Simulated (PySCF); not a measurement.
## Electronic structure of C4H5N3 (SMILES C=Cc1ncn[nH]1) in real space

The calculation's input:

```
{"job": {"kind": "nmr", "xc": "PBE0", "basis": "pcSseg-1"}, "charge": 0, "multiplicity": 1}
C     -2.114738    -0.782341     0.198440
C     -1.309461     0.268004     0.091749
C      0.126212     0.152159     0.129738
N      0.843612    -0.949421     0.268448
C      2.113746    -0.516148     0.240016
N      2.237661     0.783643     0.093329
N      0.971842     1.208246     0.023159
H     -3.185536    -0.682268     0.168049
H     -1.706557    -1.770714     0.319626
H     -1.695623     1.271815    -0.030799
H      2.955007    -1.171613     0.329582
H      0.765034     2.187952    -0.092644
```

Launched as:

```sh
OMP_NUM_THREADS=1 python probes_run.py task.json out
```

Geometry: GFN2-xTB.

All numbers below come from PBE0/pcSseg-1, SCF density, gas phase, non-relativistic (PySCF).

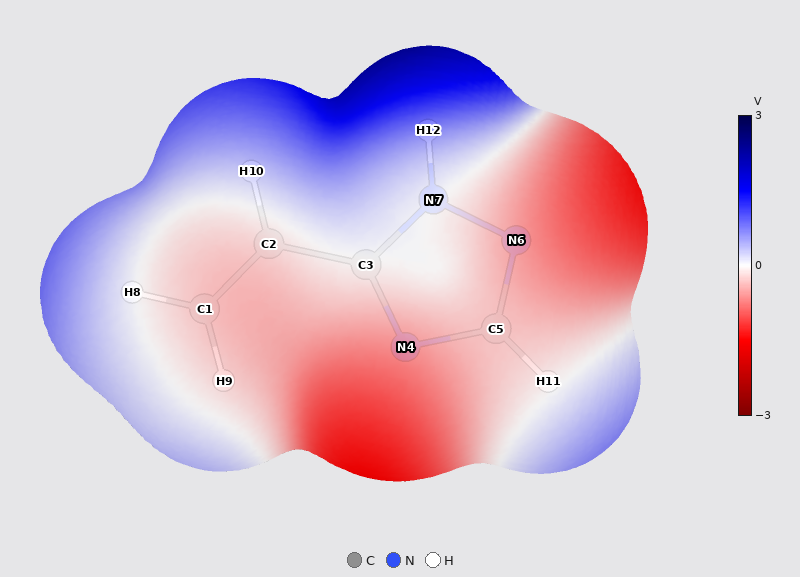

Figure 1. The electrostatic potential painted on the density surface at 0.001 e/bohr³, seen across its widest extent; the colour scale runs from red (negative) to blue (positive).

Q: Describe the electrostatic potential map.

A: The most negative region (about −1.5 V, or −35 kcal/mol for a unit charge) lies over N4, the most positive (about +2.3 V, or +53 kcal/mol for a unit charge) over H12. N4 is a likely acceptor of a hydrogen bond.

Q: What dipole moment does the calculation give?

A: Its dipole moment is 2.87 D.

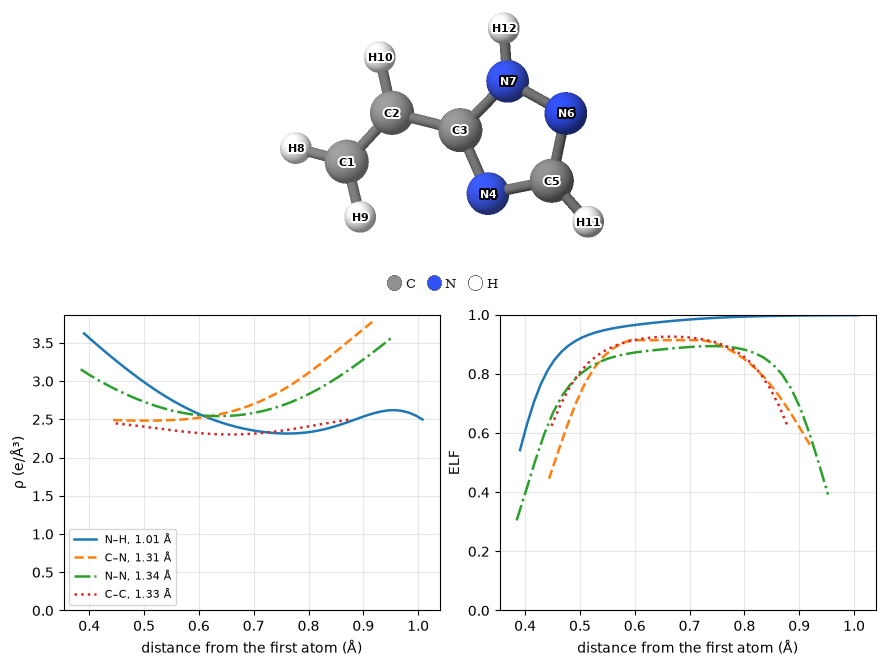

Figure 2. Total electron density and electron localisation function along straight lines between neighbouring atoms. The curves leave out the atomic cores. The structure is drawn too.

Q: What kind of bonding do the profiles show?

A: N–H (1.01 Å): the density is about 3 e/Å³ at the midpoint; the ELF climbs to about 1 towards the hydrogen, as it does in any bond to H (a covalent bond by its length).
C–N (1.31 Å): ρ at the midpoint is about 2.6 e/Å³; the ELF peaks at about 0.90 between the atoms: localised, covalent bonding.
N–N (1.34 Å): ρ at the midpoint is about 2.6 e/Å³; the ELF peaks at about 0.90 between the atoms; a covalent bond.
C–C (1.33 Å): ρ is about 2.3 e/Å³ halfway; the ELF peaks at about 0.95 between the atoms; a multiple bond.

Cost: the PBE0/pcSseg-1 NMR shielding run behind this (12 atoms in its input) needed 18 s on one thread of Arm Neoverse V1, with a peak memory of 0.69 GiB. The host was shared with other jobs, which can slow a run.
